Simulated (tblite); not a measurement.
## Geometry relaxation of C8H14Si (part 1 of 2)

C8H14Si, computed with GFN2-xTB geometry optimisation, gas phase (tblite 0.8.0).

It belongs to a series of runs on one base structure; here: H on C replaced by allyl.

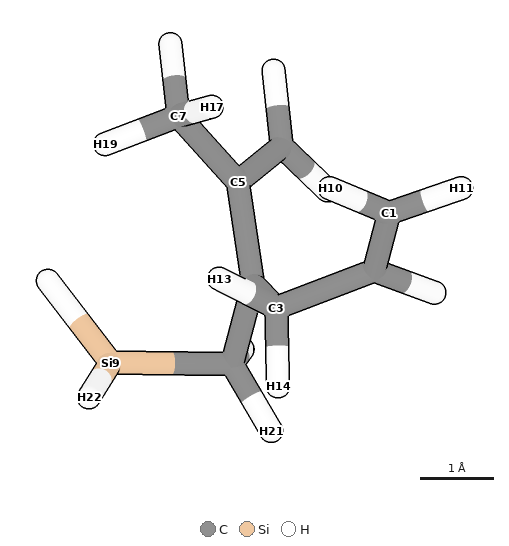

**Figure 1.** The structure as given in the input (stick view, seen at a tilt; atoms are numbered from 1 in the order of the input). Bond lengths as drawn: C–C 1.35 to 1.55 Å, C–H 1.07 to 1.10 Å, C–Si 1.77 Å and H–Si 1.48 to 1.49 Å.

Input
```
{"job": {"kind": "relax", "xc": "GFN2-xTB", "basis": "xTB"}, "charge": 0, "multiplicity": 1}
C      2.986100     0.885600     0.522600
C      2.163700     0.386200    -0.425500
C      1.178400    -0.722500    -0.174200
C     -0.251800    -0.325200    -0.605900
C     -0.997300     0.748400     0.130300
C     -1.636100     1.739900    -0.532700
C     -0.945600     0.774800     1.629100
C     -0.948200    -1.142600    -1.613600
Si    -1.457500    -2.244700    -0.324400
H      2.956600     0.524300     1.550300
H      3.667900     1.686400     0.282000
H      2.209500     0.777500    -1.425000
H      1.175600    -1.024300     0.886000
H      1.517600    -1.584400    -0.762700
H     -2.141900     2.550900    -0.002600
H     -1.642700     1.777700    -1.602400
H      0.081600     0.921500     1.985000
H     -1.552100     1.578700     2.051000
H     -1.325200    -0.158800     2.063600
H     -1.758200    -0.658700    -2.159900
H     -0.326700    -1.578800    -2.390400
H     -0.439900    -3.104500     0.311400
H     -2.518600    -1.780300     0.618000
```

The first line tells a small driver script what to run in tblite; the rest is the geometry in Å.

Launch command:
```bash
OMP_NUM_THREADS=1 python <driver script> task.json out
```

What the program printed
```
step      E/eV     max force
  0    -703.17445    4.128
  1    -703.46152    1.630
  2    -703.54613    1.178
  3    -703.62992    1.155
  4    -703.82728    1.796
  5    -703.86666    1.952
  6    -703.99072    0.974
  7    -704.05993    0.828
  8    -704.11175    0.619
  9    -704.13370    0.552
 10    -704.15849    0.345
 11    -704.17517    0.323
 12    -704.19100    0.390
 13    -704.20421    0.350
 14    -704.21850    0.279
 15    -704.23641    0.377
 16    -704.26066    0.406
 17    -704.28686    0.384
 18    -704.30455    0.221
 19    -704.31378    0.179
 20    -704.32143    0.165
 21    -704.32988    0.236
 22    -704.33877    0.214
 23    -704.34749    0.191
 24    -704.35567    0.194
 25    -704.36340    0.225
 26    -704.37062    0.176
 27    -704.37694    0.160
 28    -704.38266    0.140
 29    -704.38811    0.192
 30    -704.39284    0.192
 31    -704.39620    0.106
 32    -704.39859    0.111
 33    -704.40090    0.109
 34    -704.40354    0.145
 35    -704.40604    0.138
 36    -704.40801    0.115
 37    -704.40978    0.112
 38    -704.41181    0.115
 39    -704.41407    0.109
 40    -704.41589    0.089
 41    -704.41698    0.062
 42    -704.41775    0.056
 43    -704.41853    0.065
 44    -704.41929    0.074
 45    -704.41995    0.066
 46    -704.42055    0.067
 47    -704.42115    0.076
 48    -704.42170    0.056
 49    -704.42216    0.049
 50    -704.42254    0.042
 51    -704.42294    0.052
 52    -704.42335    0.047
 53    -704.42371    0.043
 54    -704.42401    0.039
 55    -704.42429    0.033
 56    -704.42459    0.036
 57    -704.42490    0.047
 58    -704.42522    0.046
 59    -704.42555    0.034
 60    -704.42595    0.043
 61    -704.42645    0.052
 62    -704.42703    0.064
 63    -704.42758    0.055
 64    -704.42803    0.038
 65    -704.42840    0.035
 66    -704.42877    0.049
 67    -704.42920    0.057
 68    -704.42973    0.048
 69    -704.43032    0.052
 70    -704.43093    0.052
 71    -704.43154    0.051
 72    -704.43216    0.047
 73    -704.43280    0.052
 74    -704.43337    0.054
 75    -704.43382    0.039
 76    -704.43418    0.041
 77    -704.43456    0.039
 78    -704.43494    0.041
 79    -704.43528    0.040
 80    -704.43556    0.036
 81    -704.43583    0.037
 82    -704.43616    0.039
 83    -704.43648    0.046
 84    -704.43672    0.044
 85    -704.43694    0.032
 86    -704.43714    0.027
 87    -704.43730    0.024
 88    -704.43749    0.024
 89    -704.43763    0.028
 90    -704.43776    0.031
 91    -704.43789    0.030
 92    -704.43803    0.027
 93    -704.43816    0.023
 94    -704.43826    0.019
 95    -704.43836    0.023
 96    -704.43845    0.020
 97    -704.43852    0.017
 98    -704.43858    0.014
 99    -704.43863    0.016
100    -704.43870    0.019
101    -704.43879    0.018
102    -704.43888    0.018
103    -704.43895    0.015
104    -704.43900    0.014
105    -704.43904    0.014
106    -704.43910    0.019
107    -704.43915    0.016
108    -704.43919    0.013
109    -704.43922    0.011
110    -704.43925    0.012
111    -704.43927    0.012
112    -704.43930    0.012
113    -704.43932    0.011
114    -704.43934    0.012
115    -704.43937    0.011
116    -704.43939    0.010
117    -704.43941    0.011
118    -704.43943    0.012
119    -704.43946    0.013
120    -704.43949    0.009
```

Trajectory as extended XYZ (Å, eV, eV/Å), 21 of the 121 frames kept, from step=0 to step=120
```
23
Properties=species:S:1:pos:R:3:forces:R:3 step=0 energy=-703.17445
C     2.9861    0.8856    0.5226   -1.1450  -0.5730  -0.9890
C     2.1637    0.3862   -0.4255    0.8400   0.4100   1.7000
C     1.1784   -0.7225   -0.1742   -0.7320   0.3340  -0.1320
C    -0.2518   -0.3252   -0.6059   -0.4940  -0.4930   1.4270
C    -0.9973    0.7484    0.1303    0.3820   0.2500  -1.1080
C    -1.6361    1.7399   -0.5327    0.3160  -0.5890   0.8090
C    -0.9456    0.7748    1.6291    0.2000  -0.0990   0.4840
C    -0.9482   -1.1426   -1.6136    0.8640   2.2150  -3.3740
Si   -1.4575   -2.2447   -0.3244   -0.8580  -1.4810   3.3420
H     2.9566    0.5243    1.5503    0.0770   0.1520  -0.4270
H     3.6679    1.6864    0.2820    0.0000  -0.1200   0.1520
H     2.2095    0.7775   -1.4250   -0.0760   0.0210  -0.1950
H     1.1756   -1.0243    0.8860    0.2280   0.2530  -0.2570
H     1.5176   -1.5844   -0.7627   -0.2430   0.0420  -0.0010
H    -2.1419    2.5509   -0.0026    0.1800  -0.4810  -0.2720
H    -1.6427    1.7777   -1.6024   -0.0590   0.0380  -0.1950
H     0.0816    0.9215    1.9850   -0.1760  -0.0810  -0.1230
H    -1.5521    1.5787    2.0510    0.0660   0.0180  -0.2520
H    -1.3252   -0.1588    2.0636    0.2010   0.0920  -0.1850
H    -1.7582   -0.6587   -2.1599   -0.0340   0.2460   0.2600
H    -0.3267   -1.5788   -2.3904    0.3620  -0.0240   0.0380
H    -0.4399   -3.1045    0.3114   -0.3410   0.1740  -0.1940
H    -2.5186   -1.7803    0.6180    0.4400  -0.3020  -0.5080
23
Properties=species:S:1:pos:R:3:forces:R:3 step=6 energy=-703.99072
C     2.9402    0.8860    0.5046    0.0810   0.0100   0.2040
C     2.1171    0.3984   -0.4022   -0.2880   0.0980  -0.2160
C     1.1235   -0.7026   -0.1706    0.2430  -0.1110   0.1890
C    -0.3598   -0.4881   -0.4503    0.2090   0.0610  -0.0190
C    -0.9440    0.7411    0.1238   -0.4950  -0.1160  -0.0280
C    -1.6045    1.6881   -0.5379    0.0800  -0.0070   0.0620
C    -0.9236    0.7762    1.6235    0.0630   0.0210   0.2000
C    -0.9217   -1.0788   -1.7129   -0.3770  -0.4720  -0.4060
Si   -1.3940   -2.1394   -0.2204    0.5250   0.6510   0.5000
H     2.9610    0.5334    1.5204   -0.1440  -0.0860   0.1390
H     3.6625    1.6581    0.2967   -0.0460  -0.0160  -0.1690
H     2.1912    0.7674   -1.4095   -0.1700   0.1330  -0.2830
H     1.2134   -0.9866    0.8705    0.1310  -0.1330   0.3970
H     1.4576   -1.5553   -0.7625    0.0030  -0.1310  -0.1230
H    -2.1169    2.4830   -0.0188    0.1280   0.0070   0.0750
H    -1.6520    1.7729   -1.6048    0.0490  -0.2370  -0.2370
H     0.0912    0.9141    1.9829    0.1200   0.0550   0.0490
H    -1.5394    1.5847    2.0051    0.0170   0.0780   0.0030
H    -1.2952   -0.1621    2.0363    0.0370   0.0200  -0.0230
H    -1.7823   -0.5733   -2.1617    0.5930  -0.0750  -0.0520
H    -0.2372   -1.5654   -2.4205   -0.3230   0.5710   0.1810
H    -0.4539   -3.1227    0.3123   -0.2660  -0.0920  -0.2150
H    -2.5379   -1.8019    0.6061   -0.1690  -0.2300  -0.2300
23
Properties=species:S:1:pos:R:3:forces:R:3 step=12 energy=-704.19100
C     2.9214    0.8866    0.5004   -0.0100   0.0220  -0.0540
C     2.0951    0.4122   -0.4134   -0.0500  -0.0150  -0.0210
C     1.1449   -0.7089   -0.1458    0.0030  -0.0510  -0.0020
C    -0.3368   -0.4768   -0.4346    0.0270  -0.0380   0.1750
C    -0.9603    0.7330    0.1333    0.0740   0.0950   0.0580
C    -1.5968    1.6768   -0.5490    0.0510  -0.0200   0.0640
C    -0.9157    0.7849    1.6334    0.0440   0.0630   0.1020
C    -0.9299   -1.0996   -1.6945   -0.0150  -0.0090  -0.2400
Si   -1.3386   -2.0580   -0.1092   -0.0560  -0.0520  -0.3820
H     2.9248    0.5220    1.5149   -0.0200  -0.0220   0.0020
H     3.6434    1.6483    0.2729    0.0380   0.1300  -0.0010
H     2.1316    0.7874   -1.4263   -0.0990   0.0470  -0.0300
H     1.2581   -1.0000    0.9028    0.0590   0.0130  -0.0220
H     1.4544   -1.5608   -0.7592    0.0490  -0.0270   0.0200
H    -2.0839    2.4808   -0.0223   -0.0060   0.0640  -0.1090
H    -1.6424    1.7111   -1.6224   -0.0010  -0.0700  -0.0330
H     0.1057    0.9274    1.9798    0.0370   0.0390   0.0020
H    -1.5267    1.6003    2.0096    0.0120   0.0270   0.0420
H    -1.2810   -0.1555    2.0503    0.0250   0.0910   0.0310
H    -1.7236   -0.5450   -2.1948    0.1570  -0.0890   0.2540
H    -0.2376   -1.4929   -2.4393   -0.0600   0.0270   0.2770
H    -0.5039   -3.1824    0.2696   -0.0960  -0.1190  -0.0570
H    -2.6069   -1.8638    0.5538   -0.1610  -0.1040  -0.0780
23
Properties=species:S:1:pos:R:3:forces:R:3 step=18 energy=-704.30455
C     2.8990    0.9144    0.4624   -0.1080   0.0150  -0.0530
C     2.0587    0.4309   -0.4368   -0.0800  -0.0290   0.0640
C     1.1669   -0.7331   -0.1196   -0.0940   0.0470   0.0500
C    -0.3322   -0.5097   -0.3472   -0.0100   0.0210  -0.1730
C    -0.9231    0.7517    0.1820   -0.1050  -0.1940  -0.0070
C    -1.5581    1.6604   -0.5506    0.0260  -0.0920  -0.0220
C    -0.8759    0.8425    1.6811    0.0100  -0.0190  -0.0770
C    -0.8940   -1.0805   -1.6598    0.0240   0.0470   0.1340
Si   -1.3878   -2.0885   -0.1568   -0.0530  -0.1270   0.1410
H     2.8910    0.5130    1.4669    0.1880   0.0580  -0.0770
H     3.6090    1.7010    0.2603   -0.1470   0.0040  -0.0020
H     1.9995    0.8316   -1.4423    0.0390  -0.0550   0.0940
H     1.3463   -1.0114    0.9235   -0.0420  -0.0130  -0.0160
H     1.4827   -1.5842   -0.7386   -0.0820   0.1130   0.0660
H    -2.0467    2.5169   -0.1084    0.1220  -0.0970   0.0060
H    -1.6257    1.5975   -1.6253    0.0710   0.0200   0.0640
H     0.1556    0.9785    2.0008   -0.0570   0.0790   0.1210
H    -1.4990    1.6517    2.0547    0.1500   0.0640  -0.0290
H    -1.2474   -0.0943    2.0987    0.0740   0.0300   0.0800
H    -1.6679   -0.4988   -2.1296   -0.0470   0.0830  -0.1360
H    -0.1795   -1.4581   -2.3739    0.0710   0.0010  -0.0700
H    -0.6478   -3.2979    0.1670   -0.0140  -0.0060  -0.0530
H    -2.7285   -2.0067    0.4018    0.0620   0.0500  -0.1060
23
Properties=species:S:1:pos:R:3:forces:R:3 step=24 energy=-704.35567
C     2.8619    0.9403    0.4429    0.0950   0.0210   0.0670
C     2.0031    0.4387   -0.4243    0.0500   0.0420   0.0270
C     1.1430   -0.7377   -0.0896    0.0870  -0.0660   0.0090
C    -0.3495   -0.5414   -0.3203   -0.0530  -0.1170   0.0790
C    -0.9250    0.7146    0.2108    0.0250   0.0440   0.0250
C    -1.5292    1.6170   -0.5508    0.0160   0.0850   0.0060
C    -0.8462    0.8638    1.7024    0.0170   0.0320   0.0550
C    -0.8851   -1.0747   -1.6494    0.0110  -0.0390   0.0340
Si   -1.4128   -2.1263   -0.1859   -0.0320  -0.0350   0.0400
H     2.9508    0.5233    1.4336   -0.0090   0.0160   0.0550
H     3.5339    1.7534    0.2308   -0.0700   0.0610  -0.1240
H     1.9338    0.8347   -1.4275   -0.1150   0.0250   0.0040
H     1.3559   -1.0172    0.9433   -0.1210  -0.0130   0.1110
H     1.4644   -1.5712   -0.7161    0.0330  -0.1320  -0.0530
H    -1.9786    2.5014   -0.1365   -0.0080   0.0650   0.0890
H    -1.5847    1.5420   -1.6232    0.0300  -0.0360   0.0220
H     0.1731    1.0321    2.0414    0.1400  -0.0510  -0.1240
H    -1.4361    1.7059    2.0508   -0.1260   0.0060  -0.0350
H    -1.2038   -0.0528    2.1697   -0.0360   0.0240   0.0840
H    -1.6306   -0.4665   -2.1309   -0.0800   0.0080  -0.1360
H    -0.1426   -1.4311   -2.3430    0.0780  -0.0440  -0.1610
H    -0.7159   -3.3720    0.0948    0.0130   0.0410  -0.0410
H    -2.7844   -2.0494    0.2869    0.0550   0.0650  -0.0320
23
Properties=species:S:1:pos:R:3:forces:R:3 step=30 energy=-704.39284
C     2.8508    0.9620    0.4353   -0.0510   0.0000  -0.0090
C     1.9729    0.4300   -0.3955   -0.0600  -0.0110   0.0020
C     1.1349   -0.7663   -0.0612   -0.0320  -0.0090   0.0180
C    -0.3622   -0.5759   -0.3054    0.0050   0.0490  -0.0060
C    -0.9236    0.6879    0.2371    0.0380   0.0610  -0.0190
C    -1.4936    1.6085   -0.5297   -0.0200  -0.0020   0.0120
C    -0.8222    0.8827    1.7238   -0.0070  -0.0500  -0.0040
C    -0.8731   -1.0811   -1.6612   -0.0040  -0.0420  -0.0920
Si   -1.4292   -2.1564   -0.2164    0.0540   0.1030  -0.1530
H     3.0062    0.5545    1.4233    0.0080   0.0610  -0.0280
H     3.4504    1.8163    0.1677   -0.0020  -0.0310   0.0180
H     1.8453    0.8419   -1.3877   -0.0860  -0.0050   0.0090
H     1.3102   -1.0332    0.9832    0.0430  -0.0490   0.0030
H     1.4657   -1.5976   -0.6922    0.0310  -0.0420   0.1060
H    -1.9236    2.5085   -0.1218    0.0370  -0.0170   0.0050
H    -1.5438    1.5057   -1.5989   -0.0290   0.0680  -0.0170
H     0.2145    1.0521    2.0167   -0.0470   0.0230  -0.0300
H    -1.4213    1.7368    2.0348    0.0890  -0.0150  -0.0010
H    -1.1799   -0.0004    2.2526    0.0150  -0.0430  -0.0240
H    -1.6116   -0.4744   -2.1723    0.0620  -0.0690   0.0980
H    -0.1172   -1.4231   -2.3598   -0.0290   0.0020   0.0860
H    -0.7439   -3.4131    0.0318   -0.0060   0.0110  -0.0020
H    -2.8102   -2.0384    0.2059   -0.0090   0.0060   0.0290
23
Properties=species:S:1:pos:R:3:forces:R:3 step=36 energy=-704.40801
C     2.8235    0.9780    0.4228   -0.0080   0.0090  -0.0230
C     1.9333    0.4249   -0.3804    0.0130  -0.0400   0.0180
C     1.1274   -0.7885   -0.0317   -0.0150  -0.0110   0.0250
C    -0.3639   -0.5885   -0.2990    0.0190  -0.0130  -0.0120
C    -0.9131    0.6829    0.2407   -0.0340  -0.0540  -0.0180
C    -1.4792    1.6074   -0.5244    0.0300   0.0060   0.0050
C    -0.8046    0.8823    1.7273    0.0400   0.0310  -0.0490
C    -0.8518   -1.0834   -1.6720    0.0220   0.0250   0.0290
Si   -1.4392   -2.1598   -0.2523   -0.0170  -0.0300   0.0190
H     3.0303    0.5889    1.4073   -0.0340  -0.0440  -0.0060
H     3.4008    1.8393    0.1356   -0.0140   0.0550  -0.0330
H     1.7497    0.8433   -1.3621   -0.0170  -0.0310   0.0260
H     1.3060   -1.0559    1.0127   -0.0270   0.0650   0.0320
H     1.4772   -1.6311   -0.6381   -0.0200   0.0340  -0.0060
H    -1.8828    2.5156   -0.1099   -0.0120   0.0010  -0.0010
H    -1.5361    1.5123   -1.5945   -0.0220   0.0460   0.0060
H     0.2336    1.0674    1.9977    0.0400  -0.0600   0.0330
H    -1.3846    1.7507    2.0315   -0.0240  -0.0330   0.0210
H    -1.1569    0.0087    2.2783    0.0450   0.0230  -0.1030
H    -1.5937   -0.4805   -2.1751    0.0570   0.0320  -0.0180
H    -0.0867   -1.4227   -2.3573    0.0020   0.0170   0.0130
H    -0.7735   -3.4252   -0.0101    0.0280  -0.0370   0.0200
H    -2.8205   -2.0389    0.1629   -0.0520   0.0110   0.0220
23
Properties=species:S:1:pos:R:3:forces:R:3 step=42 energy=-704.41775
C     2.8055    0.9901    0.4127   -0.0080  -0.0170  -0.0180
C     1.9100    0.4163   -0.3689   -0.0120   0.0060  -0.0180
C     1.1194   -0.8004   -0.0035   -0.0070   0.0080   0.0010
C    -0.3663   -0.6003   -0.2932    0.0000   0.0020  -0.0100
C    -0.9066    0.6794    0.2313    0.0180   0.0100   0.0010
C    -1.4689    1.6126   -0.5260   -0.0020   0.0180   0.0020
C    -0.7810    0.8821    1.7146   -0.0010  -0.0270   0.0120
C    -0.8351   -1.0851   -1.6731    0.0050   0.0070   0.0190
Si   -1.4512   -2.1680   -0.2688   -0.0120  -0.0080   0.0540
H     3.0317    0.5980    1.3921    0.0190   0.0100  -0.0060
H     3.3613    1.8613    0.1087   -0.0300   0.0030   0.0140
H     1.6853    0.8281   -1.3433    0.0360   0.0050  -0.0330
H     1.2920   -1.0460    1.0473   -0.0360   0.0160   0.0020
H     1.4763   -1.6456   -0.6010   -0.0030   0.0000   0.0290
H    -1.8618    2.5177   -0.0958   -0.0050   0.0350   0.0130
H    -1.5453    1.5417   -1.5966   -0.0040  -0.0400   0.0020
H     0.2583    1.0539    1.9914    0.0150   0.0020  -0.0350
H    -1.3638    1.7431    2.0328    0.0070  -0.0120   0.0100
H    -1.1295    0.0012    2.2503   -0.0160  -0.0460   0.0150
H    -1.5595   -0.4674   -2.1812    0.0090   0.0380  -0.0330
H    -0.0626   -1.4199   -2.3505    0.0280  -0.0260  -0.0060
H    -0.7796   -3.4341   -0.0220   -0.0280   0.0290   0.0060
H    -2.8333   -2.0317    0.1529    0.0260  -0.0140  -0.0220
23
Properties=species:S:1:pos:R:3:forces:R:3 step=48 energy=-704.42170
C     2.7973    0.9917    0.4048    0.0080   0.0280   0.0130
C     1.9018    0.4131   -0.3729    0.0330   0.0080  -0.0050
C     1.1127   -0.8002    0.0053    0.0210   0.0190  -0.0050
C    -0.3676   -0.5975   -0.2960   -0.0140   0.0070   0.0050
C    -0.9053    0.6826    0.2279   -0.0040   0.0130   0.0160
C    -1.4668    1.6219   -0.5224   -0.0210  -0.0170   0.0030
C    -0.7721    0.8700    1.7116   -0.0060   0.0010   0.0160
C    -0.8273   -1.0832   -1.6744   -0.0190  -0.0310  -0.0270
Si   -1.4544   -2.1615   -0.2659   -0.0060   0.0280  -0.0480
H     3.0359    0.6028    1.3834   -0.0180   0.0180  -0.0240
H     3.3368    1.8733    0.1019    0.0070  -0.0130  -0.0050
H     1.6804    0.8208   -1.3509    0.0060  -0.0160   0.0100
H     1.2694   -1.0290    1.0618    0.0180   0.0150   0.0070
H     1.4749   -1.6546   -0.5742   -0.0090  -0.0200   0.0110
H    -1.8554    2.5289   -0.0886    0.0160  -0.0210  -0.0170
H    -1.5533    1.5422   -1.5919   -0.0010   0.0130   0.0060
H     0.2705    1.0419    1.9763   -0.0100  -0.0130   0.0130
H    -1.3531    1.7274    2.0413    0.0030  -0.0030   0.0240
H    -1.1202   -0.0186    2.2372    0.0250  -0.0010   0.0170
H    -1.5347   -0.4539   -2.1939    0.0010  -0.0190  -0.0190
H    -0.0498   -1.4313   -2.3414    0.0010  -0.0070   0.0090
H    -0.7879   -3.4281   -0.0167   -0.0040   0.0060   0.0070
H    -2.8366   -2.0317    0.1476   -0.0250   0.0070  -0.0070
23
Properties=species:S:1:pos:R:3:forces:R:3 step=54 energy=-704.42401
C     2.7912    1.0027    0.3979    0.0060  -0.0160  -0.0120
C     1.9023    0.4105   -0.3769   -0.0260   0.0020  -0.0030
C     1.1112   -0.7986    0.0126   -0.0190  -0.0090   0.0050
C    -0.3699   -0.5980   -0.2968   -0.0050   0.0020   0.0100
C    -0.9069    0.6810    0.2329   -0.0030  -0.0040  -0.0010
C    -1.4696    1.6192   -0.5178    0.0190   0.0100   0.0050
C    -0.7657    0.8640    1.7178    0.0100  -0.0080  -0.0080
C    -0.8225   -1.0845   -1.6811    0.0220   0.0160   0.0090
Si   -1.4661   -2.1556   -0.2769   -0.0010   0.0040  -0.0120
H     3.0348    0.6158    1.3744   -0.0080   0.0210   0.0320
H     3.3246    1.8856    0.0905    0.0200   0.0000  -0.0150
H     1.6755    0.8124   -1.3548    0.0050  -0.0050  -0.0310
H     1.2638   -1.0105    1.0733    0.0060   0.0040   0.0030
H     1.4704   -1.6662   -0.5490    0.0100   0.0070  -0.0070
H    -1.8443    2.5335   -0.0892   -0.0220  -0.0100   0.0160
H    -1.5558    1.5402   -1.5874   -0.0020  -0.0060   0.0090
H     0.2790    1.0335    1.9748    0.0020   0.0160   0.0100
H    -1.3437    1.7194    2.0597    0.0030  -0.0220  -0.0070
H    -1.1028   -0.0284    2.2445   -0.0070   0.0040  -0.0030
H    -1.5177   -0.4536   -2.2159    0.0130  -0.0180   0.0070
H    -0.0370   -1.4419   -2.3339   -0.0070   0.0010   0.0020
H    -0.8040   -3.4222   -0.0174    0.0000  -0.0100   0.0020
H    -2.8516   -2.0313    0.1287   -0.0160   0.0210  -0.0100
```

The GFN2-xTB geometry optimisation behind this (23 atoms in its input) took 2 s on one thread of Arm Neoverse N1, with a peak memory of 0.18 GiB. The host was shared with other jobs, which can slow a run.
